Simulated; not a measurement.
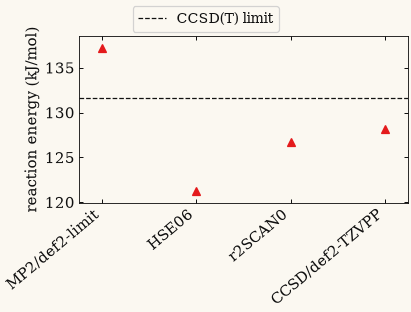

Electronic reaction energy of InH₃Se ([SeH][InH2]) + H₂Se ([SeH2]) → H₂Se₂ ([SeH][SeH]) + InH₃ ([InH3]) (SMILES in brackets) at several levels (functionals in def2-TZVPP unless a basis is named), isolated molecules at PBE0-D4 triple-zeta geometries, minima by their frequencies, no zero-point or thermal terms. The line is frozen-core CCSD(T) at the basis limit (MP2 extrapolated from triple and quadruple zeta, plus CCSD(T) less MP2 in a smaller set). The distance of CCSD/def2-TZVPP to the limit includes basis error. Core potentials past Kr.

Question: What do zero-point energy and temperature add?

Answer: Zero-point change −2.6 kJ/mol; at 298.15 K and 1 bar the CCSD(T) limit plus thermal terms gives an enthalpy of reaction of 127.9 and a free energy of 132.5 kJ/mol (harmonic PBE0-D4 modes, ideal gas).

Question: Give the values.

Answer:
```tsv
level	kJ/mol	less CCSD(T) limit
MP2/def2-limit	137.2	5.6
HSE06	121.2	−10.5
r2SCAN0	126.7	−5.0
CCSD/def2-TZVPP	128.1	−3.5
CCSD(T) limit	131.7	0.0
```

Known limits of this run: no scalar relativity up to krypton; outer-core shells are correlated without core-valence functions, which makes the correlated values less sure; spin-orbit coupling is left out, and with In it can shift these values.
